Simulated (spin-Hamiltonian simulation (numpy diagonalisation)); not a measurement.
# Two EPR spectra of Nb⁴⁺

Both are simulated powder spectra of Nb⁴⁺ at 9.5 GHz, from spin Hamiltonians that differ in one respect. Spectrum 1 has spin S = 1/2; g = 1.8784, 1.9133 and 1.9547 along x, y and z; A(⁹³Nb) = −384, −344 and −659 MHz along x, y and z.

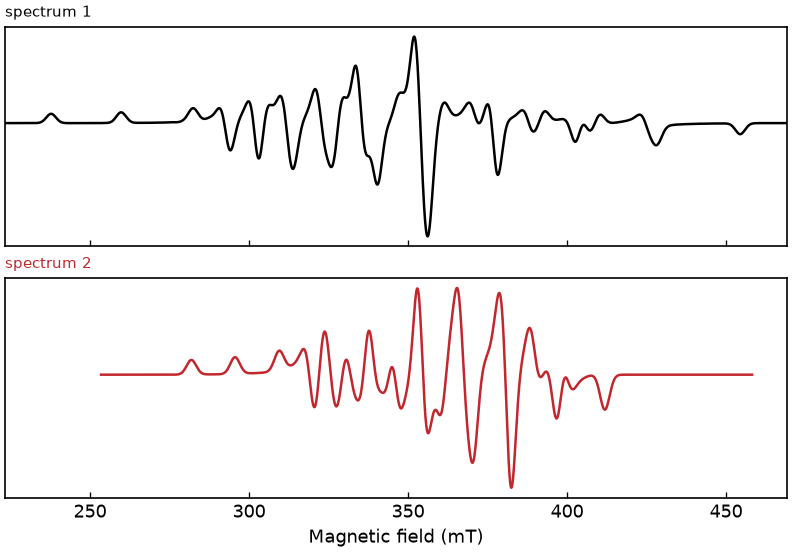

**What was changed for spectrum 2?**

The hyperfine coupling to ⁹³Nb was multiplied by 0.60: A(⁹³Nb) = −384, −344 and −659 MHz along x, y and z before, A(⁹³Nb) = −230, −206 and −395 MHz along x, y and z after. The splitting of the lines shrinks with the coupling.
